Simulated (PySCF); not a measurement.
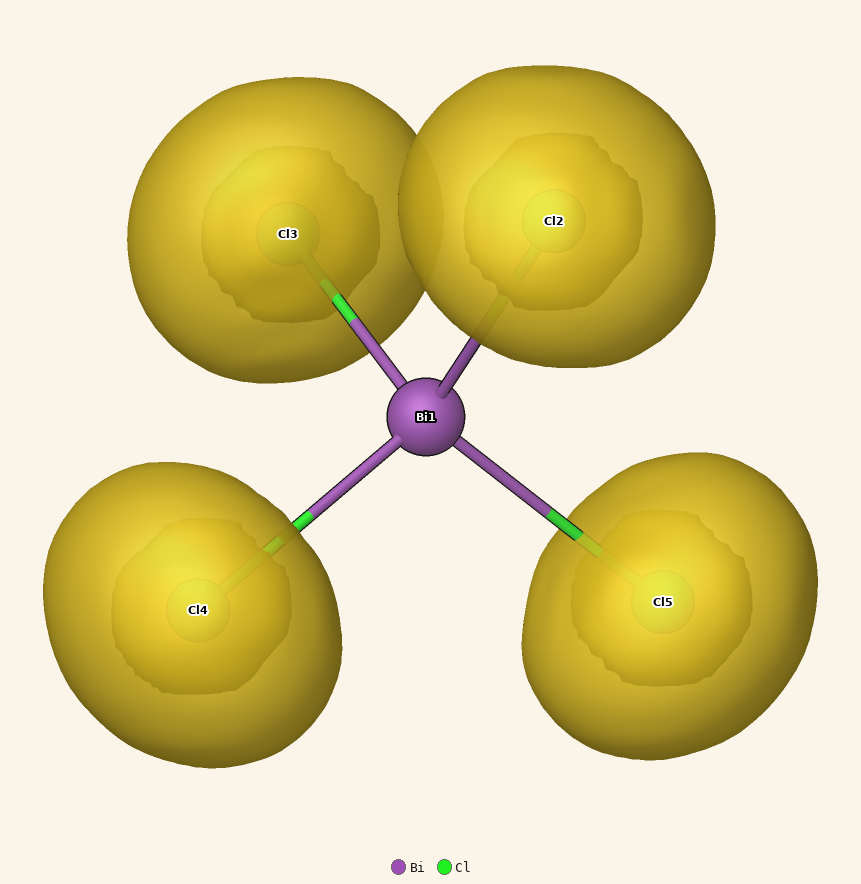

The picture shows: BiCl4 (charge −1). Isosurface of the electron localisation function at 0.75 (yellow), seen at a tilt. Only the valence region is drawn (cores and ρ < 0.01 e/Å³ removed).

Core potentials replace the inner electrons of Bi.

Theory: RKS BP86, Bi def2-SVP with ECP60, Cl def2-SVP; non-relativistic Hamiltonian with scalar-relativistic core potentials where named; density fitting (PySCF 2.14.0).

```yaml
atoms:
  - { symbol: Bi, position_ang: [0.0000, 0.0000, 0.0000] }
  - { symbol: Cl, position_ang: [1.5209, 1.5209, 1.5209] }
  - { symbol: Cl, position_ang: [-1.5209, -1.5209, 1.5209] }
  - { symbol: Cl, position_ang: [1.5209, -1.5209, -1.5209] }
  - { symbol: Cl, position_ang: [-1.5209, 1.5209, -1.5209] }
```

> Where are the electrons localised?

The ELF exceeds this value in four regions wrapped around Cl (the valence shell of each).

Values along some short contacts:
Bi–Cl (2.63 Å): the ELF peaks at about 0.80 in the valence shell of Cl, 0.8 Å from its nucleus, and drops to about 0.25 between the two atoms.

The PySCF run behind this (5 atoms in its input) took 7.3 s of wall time on 2 threads of Arm Neoverse V2. The host was shared, so the time is rough.
